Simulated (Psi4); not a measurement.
# Run report: GeNH4Cl, single-point calculation

The run: single-point calculation of GeNH4Cl. Method and program: TPSS/cc-pVDZ, RKS (Psi4 1.11).

A bond length was changed on purpose from its optimised value.

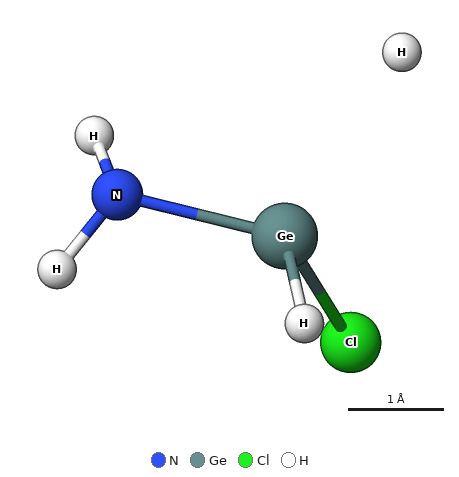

The structure as given in the input (ball-and-stick view, seen on its broad side). Sticks mark near contacts. Bond lengths as drawn: Cl–Ge 2.18 Å, Ge–H 1.53 Å, Ge–N 1.82 Å and H–N 1.01 Å.

Input file (input.in):
```
memory 1600 MB

molecule system {
  0 1
  N     -1.443071     0.486499    -0.320787
  Ge    -0.070271    -0.025701     0.755113
  Cl    -0.255671    -2.083601     1.436413
  H     -2.351071     0.497799     0.122313
  H     -1.509071    -0.014301    -1.195787
  H     -0.090871     0.835899     2.019113
  H      1.880200     0.061300    -0.450600
  symmetry c1
  no_reorient
  no_com
}

set {
  basis                cc-pVDZ
  puream               true
  e_convergence        1e-09
  d_convergence        1e-08
  scf_type             pk
  dft_radial_points    99
  dft_spherical_points 590
}

energy('tpss')
```

Machine: 1 thread of AMD EPYC 7571, 32 GiB of memory available, shared host.

Launched with:
```bash
psi4 -n 1 input.in input.out
```

Output:
```
Psi4 1.11 release

   => Loading Basis Set <=

    Name: CC-PVDZ
    Role: ORBITAL
    Keyword: BASIS

         ---------------------------------------------------------
                                   SCF
                              RKS Reference
                        1 Threads,   1525 MiB Core
         ---------------------------------------------------------

  ==> Geometry <==

    Molecular point group: c1
    Full point group: C1

    Geometry (in Angstrom), charge = 0, multiplicity = 1:

       Center              X                  Y                   Z               Mass
    ------------   -----------------  -----------------  -----------------  -----------------
         N           -1.443071000000     0.486499000000    -0.320787000000    14.003074004430
         GE          -0.070271000000    -0.025701000000     0.755113000000    73.921177761000
         CL          -0.255671000000    -2.083601000000     1.436413000000    34.968852682000
         H           -2.351071000000     0.497799000000     0.122313000000     1.007825032230
         H           -1.509071000000    -0.014301000000    -1.195787000000     1.007825032230
         H           -0.090871000000     0.835899000000     2.019113000000     1.007825032230
         H            1.880200000000     0.061300000000    -0.450600000000     1.007825032230

  Running in c1 symmetry.

  Rotational constants: A =      0.22965  B =      0.06066  C =      0.05804 [cm^-1]
  Rotational constants: A =   6884.66528  B =   1818.48727  C =   1739.86958 [MHz]
  Nuclear repulsion =  270.292811220278111

  Charge       = 0
  Multiplicity = 1
  Electrons    = 60
  Nalpha       = 30
  Nbeta        = 30

  ==> Algorithm <==

  SCF Algorithm Type is PK.
  DIIS enabled.
  MOM disabled.
  Fractional occupation disabled.
  Guess Type is SAD.
  Energy threshold   = 1.00e-09
  Density threshold  = 1.00e-08
  Integral threshold = 1.00e-12

  ==> Primary Basis <==

  Basis Set: CC-PVDZ
    Blend: CC-PVDZ
    Number of shells: 37
    Number of basis functions: 79
    Number of Cartesian functions: 83
    Spherical Harmonics?: true
    Max angular momentum: 2

  ==> DFT Potential <==

   => LibXC <=

    Version 7.1.2

   => Composite Functional: TPSS <=

    TPSS Meta-GGA XC Functional

    Deriv               =              1
    GGA                 =           TRUE
    Meta                =           TRUE

    Exchange Hybrid     =          FALSE
    MP2 Hybrid          =          FALSE

   => Exchange Functionals <=

    1.0000   XC_MGGA_X_TPSS

   => Correlation Functionals <=

    1.0000   XC_MGGA_C_TPSS

   => LibXC Density Thresholds  <==

    XC_MGGA_C_TPSS:  1.00E-15
    XC_MGGA_X_TPSS:  1.00E-15

   => Molecular Quadrature <=

    Radial Scheme          =       TREUTLER
    Pruning Scheme         =           NONE
    Nuclear Scheme         =       TREUTLER

    Blocking Scheme        =         OCTREE
    BS radius alpha        =              1
    Pruning alpha          =              1
    Radial Points          =             99
    Spherical Points       =            590
    Total Points           =         387670
    Total Blocks           =           2849
    Max Points             =            256
    Max Functions          =             79
    Weights Tolerance      =       1.00E-15

  ==> Integral Setup <==

  Using in-core PK algorithm.
   Calculation information:
      Number of atoms:                   7
      Number of AO shells:              37
      Number of primitives:            182
      Number of atomic orbitals:        83
      Number of basis functions:        79

      Integral cutoff                 1.00e-12
      Number of threads:                 1

  Performing in-core PK
  Using 9988760 doubles for integral storage.
  We computed 242639 shell quartets total.
  Whereas there are 247456 unique shell quartets.

  ==> DiskJK: Disk-Based J/K Matrices <==

    J tasked:                  Yes
    K tasked:                   No
    wK tasked:                  No
    Memory [MiB]:              297
    Schwarz Cutoff:          1E-12

  Cached 33.3% of DFT collocation blocks in 0.634 [GiB].

  Minimum eigenvalue in the overlap matrix is 1.5859191906E-02.
  Reciprocal condition number of the overlap matrix is 3.5893938400E-03.
    Using symmetric orthogonalization.

  ==> Pre-Iterations <==

  SCF Guess: Superposition of Atomic Densities via on-the-fly atomic UHF (no occupation information).

   -------------------------
    Irrep   Nso     Nmo
   -------------------------
     A         79      79
   -------------------------
    Total      79      79
   -------------------------

  ==> Iterations <==

                        Total Energy        Delta E     RMS |[F,P]|

   @RKS iter SAD: -2590.79821091308759   -2.59080e+03   0.00000e+00
   @RKS iter   1: -2593.30227836545873   -2.50407e+00   1.67844e-02 DIIS/ADIIS
   @RKS iter   2: -2591.04880544380512    2.25347e+00   2.87106e-02 DIIS/ADIIS
   @RKS iter   3: -2594.10209981309708   -3.05329e+00   7.73569e-03 DIIS/ADIIS
   @RKS iter   4: -2594.27603761166483   -1.73938e-01   3.29043e-03 DIIS/ADIIS
   @RKS iter   5: -2594.30732610307177   -3.12885e-02   1.16118e-03 DIIS/ADIIS
   @RKS iter   6: -2594.31730061285180   -9.97451e-03   3.06498e-04 DIIS/ADIIS
   @RKS iter   7: -2594.31802165222780   -7.21039e-04   1.03338e-04 DIIS/ADIIS
   @RKS iter   8: -2594.31807939541204   -5.77432e-05   3.02819e-05 DIIS
   @RKS iter   9: -2594.31808335418737   -3.95878e-06   6.58849e-06 DIIS
   @RKS iter  10: -2594.31808354916575   -1.94978e-07   6.76502e-07 DIIS
   @RKS iter  11: -2594.31808355181465   -2.64890e-09   1.38798e-07 DIIS
   @RKS iter  12: -2594.31808355192607   -1.11413e-10   1.80012e-08 DIIS
   @RKS iter  13: -2594.31808355192970   -3.63798e-12   5.33561e-09 DIIS
  Energy and wave function converged.

  ==> Post-Iterations <==

   Electrons on quadrature grid:
      Ntotal   =   60.0000001426 ; deviation = 1.426e-07

    Orbital Energies [Eh]
    ---------------------

    Doubly Occupied:

       1A   -397.808272     2A   -100.989864     3A    -49.382984
       4A    -43.922572     5A    -43.921624     6A    -43.920747
       7A    -14.126789     8A     -9.229120     9A     -7.007031
      10A     -6.999745    11A     -6.999425    12A     -6.102117
      13A     -4.290892    14A     -4.288524    15A     -4.286302
      16A     -1.161739    17A     -1.160074    18A     -1.158255
      19A     -1.157012    20A     -1.155941    21A     -0.810039
      22A     -0.749872    23A     -0.509203    24A     -0.460903
      25A     -0.374647    26A     -0.347908    27A     -0.301473
      28A     -0.281863    29A     -0.252813    30A     -0.242904

    Virtual:

      31A     -0.100385    32A     -0.006308    33A      0.007226
      34A      0.049140    35A      0.084972    36A      0.099492
      37A      0.233109    38A      0.245758    39A      0.299068
      40A      0.308559    41A      0.323491    42A      0.376057
      43A      0.397308    44A      0.430335    45A      0.471071
      46A      0.523949    47A      0.559565    48A      0.575871
      49A      0.586754    50A      0.616477    51A      0.658661
      52A      0.686342    53A      0.707552    54A      0.763465
      55A      0.766920    56A      0.798390    57A      0.800089
      58A      0.830159    59A      0.856166    60A      0.897656
      61A      1.117413    62A      1.146212    63A      1.262466
      64A      1.330593    65A      1.347257    66A      1.399075
      67A      1.435153    68A      1.478814    69A      1.541852
      70A      1.597184    71A      1.730926    72A      1.834008
      73A      1.921703    74A      1.957369    75A      2.212107
      76A      2.223482    77A      2.381930    78A      2.711691
      79A      2.912290

    Final Occupation by Irrep:
              A
    DOCC [    30 ]
    NA   [    30 ]
    NB   [    30 ]

  @RKS Final Energy: -2594.31808355192970

   => Energetics <=

    Nuclear Repulsion Energy =            270.2928112202781108
    One-Electron Energy =               -4143.9732484797950747
    Two-Electron Energy =                1394.9571906404021320
    DFT Exchange-Correlation Energy =    -115.5948369328146299
    Empirical Dispersion Energy =           0.0000000000000000
    VV10 Nonlocal Energy =                  0.0000000000000000
    Total Energy =                      -2594.3180835519297034

Computation Completed

Properties will be evaluated at   0.000000,   0.000000,   0.000000 [a0]

Properties computed using the SCF density matrix

 Multipole Moments:

 ------------------------------------------------------------------------------------
     Multipole            Electronic (a.u.)      Nuclear  (a.u.)        Total (a.u.)
 ------------------------------------------------------------------------------------

 L = 1.  Multiply by 2.5417464519 to convert [e a0] to [Debye]
 Dipole X            :         34.6957531          -35.4652253           -0.7694722
 Dipole Y            :         59.9076854          -59.4459821            0.4617032
 Dipole Z            :        -88.6650434           88.4999695           -0.1650739
 Magnitude           :                                                    0.9124180

 ------------------------------------------------------------------------------------

	total time  =        131 seconds =       2.18 minutes

    Psi4 run time: 0:02:11.38
```

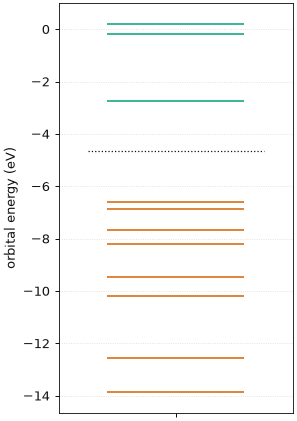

Orbital energies near the frontier; the dotted line parts filled from empty levels, and levels within 0.02 eV of each other stand side by side. Highest filled −6.61 eV, lowest empty −2.73 eV, 3.88 eV apart.

Key numbers:

```csv
quantity,value
outcome,converged
total energy,−2594.318084 hartree
basis functions,79
HOMO,−6.61 eV
LUMO,−2.73 eV
dipole moment,2.32 D
wall time,2.2 min
peak memory,1.1 GiB
```
